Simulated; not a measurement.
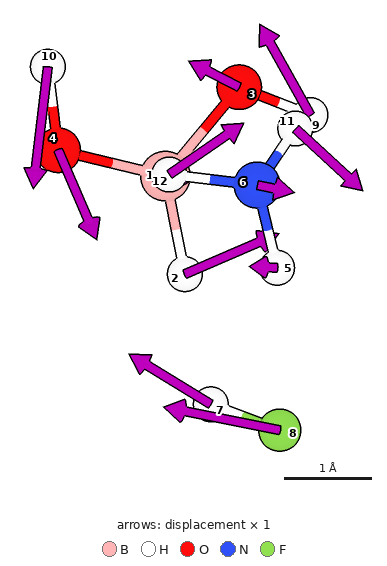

A relaxation of BNH7O2F. The starting structure is drawn; purple arrows show the displacements, at their true length. The two geometries are superimposed by the best rigid fit.

A ball-and-stick model, seen from a free direction.

The run was meant to prepare an end point of a later path (reaction) calculation, from a guessed geometry; whether the relaxed structure still is that end point isn't judged here.

These are results of an electronic-structure code, RKS PBE/def2-SVP, not measurements.

The input:
```yaml
crystal:
  periodic: [false, false, false]
  atoms:
    - { symbol: B, position_ang: [-0.580835, -0.562255, -0.780429] }
    - { symbol: H, position_ang: [0.300096, -1.322986, -0.581236] }
    - { symbol: O, position_ang: [-0.548783, 0.365758, -1.795806] }
    - { symbol: O, position_ang: [-1.739529, -0.744478, -0.079456] }
    - { symbol: H, position_ang: [1.059826, 0.714118, 1.223429] }
    - { symbol: "N", position_ang: [0.283193, 1.375809, 1.132861] }
    - { symbol: H, position_ang: [1.456291, -1.513201, 0.936056] }
    - { symbol: F, position_ang: [2.260323, -1.099003, 1.092716] }
    - { symbol: H, position_ang: [0.298018, 0.362389, -2.274413] }
    - { symbol: H, position_ang: [-2.433279, -0.119131, -0.364551] }
    - { symbol: H, position_ang: [0.229341, 1.672717, 0.153252] }
    - { symbol: H, position_ang: [-0.584661, 0.870164, 1.337776] }
basis:
  gaussian: { orbitals: def2-SVP }
hamiltonian:
  xc: pbe
relax:
  f_tol: 0.03
  max_steps: 50
```

Run as
```bash
dft run input.yaml --threads 2 --pin off --max-ram 3072MiB --backend cpu --events-out ev --progress --plain --runs-dir out
```

### Describe the change and its energy.

The largest moves after the best rigid fit, 1.45 Å, are those of F8 and H10. Largest moves by element: F 1.45 Å, H 1.45 Å, O 1.19 Å, N 0.45 Å, B 0.41 Å. Near-neighbour distances that change, for instance: H7–F8 0.918 → 0.957 Å, B1–H2 1.181 → 1.212 Å, B1–O4 1.366 → 1.384 Å, B1–O3 1.376 → 1.365 Å. The energy falls by 34.6 kJ/mol in 31 accepted moves (33 points after the start). Largest force component: 1 eV/Å at the start, 0.013 eV/Å at the end. The line search rejected the trial steps at points 3, 27 of the run, counted from 0. Cost: 70 s on 2 threads of Arm Neoverse V1 (shared host), peak memory 0.15 GiB.
